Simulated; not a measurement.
```xyz
10

Ge    0.4304   -0.0338   -0.2507
H    -1.0017    0.7255    3.3708
O     1.2431   -0.2694   -1.8165
H     2.1932   -0.4207   -1.7178
O    -0.9372    1.0089   -0.6617
H    -0.8783    1.2924   -1.5855
H    -0.0254   -1.3208    0.4254
O     1.5114    0.7630    0.9101
H     1.6339    1.7010    0.7032
H    -0.3726    0.7838    2.9804
```

The calculation used RKS r2SCAN-D4/def2-mTZVP.

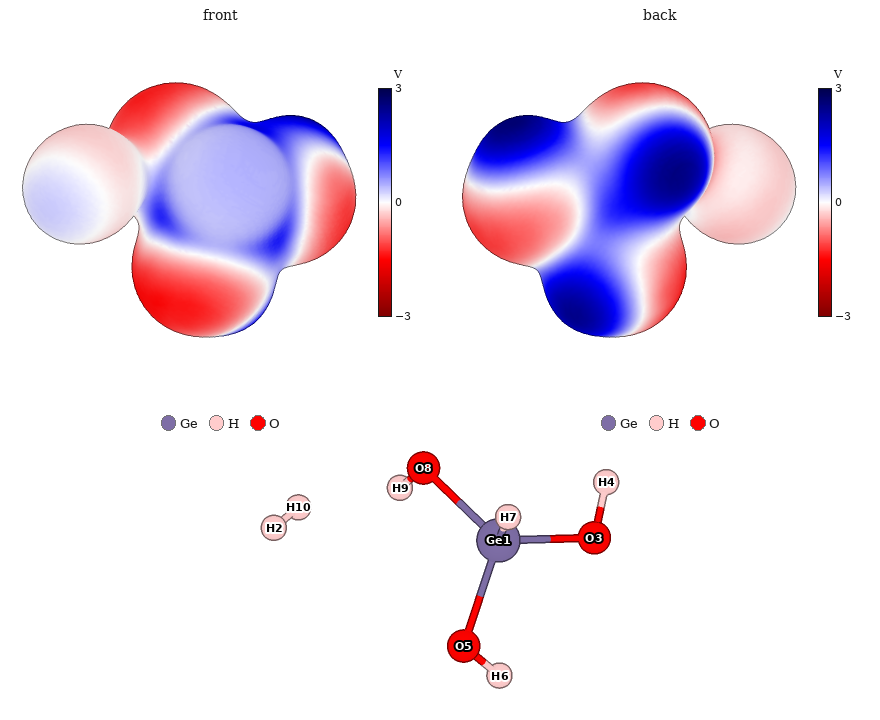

GeH4O3···H2. The molecular electrostatic potential painted on the density surface at 0.002 e/bohr³, seen from the front and from behind; red is negative and blue positive. The bare structure is drawn below in the same view.

Q: Describe the electrostatic potential map.

A: The most negative region (about −1.4 V) lies over O5, the most positive (about +2.6 V) over H4 and H9. O5 is a likely acceptor of a hydrogen bond.

Run time: the r2SCAN-D4/def2-mTZVP relaxation behind this (10 atoms in its input) took 41 s on 4 threads of Arm Neoverse V2, with a peak memory of 0.19 GiB. The host was shared, and the program was a development build.
